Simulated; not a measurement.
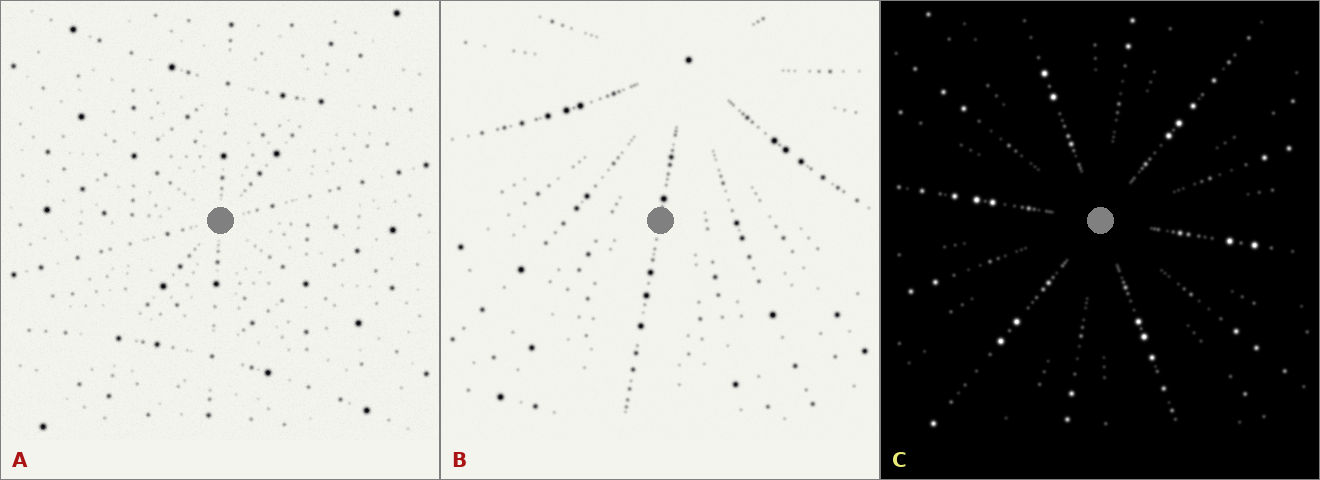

Simulated back-reflection Laue patterns (white X-rays, 0.45 to 2.2 Å, flat plate covering ±45° about the beam, kinematic intensities, seen from the source). Crystal: KNdSe₂, space group R-3m (No. 166), a = 4.363 Å, c = 22.947 Å (hexagonal axes). Structure: the end point of a relaxation with DFT PBE, scalar-relativistic, plane waves, PAW; the starting structure was generated, so it need not be a known form of this composition.

The directions [001], [100], [211] point towards the source, in some order. Which is which?

A: [100], symmetry 2 (a twofold rotation only). B: [211], symmetry m (one mirror line). C: [001], symmetry 3m (a threefold axis with three mirror lines). The Laue class is -3m.

Time and hardware: the PBE cell relaxation behind this (4 atoms in its input) needed 6.7 min of wall time on 2 threads (processor not recorded). The program was a development build.
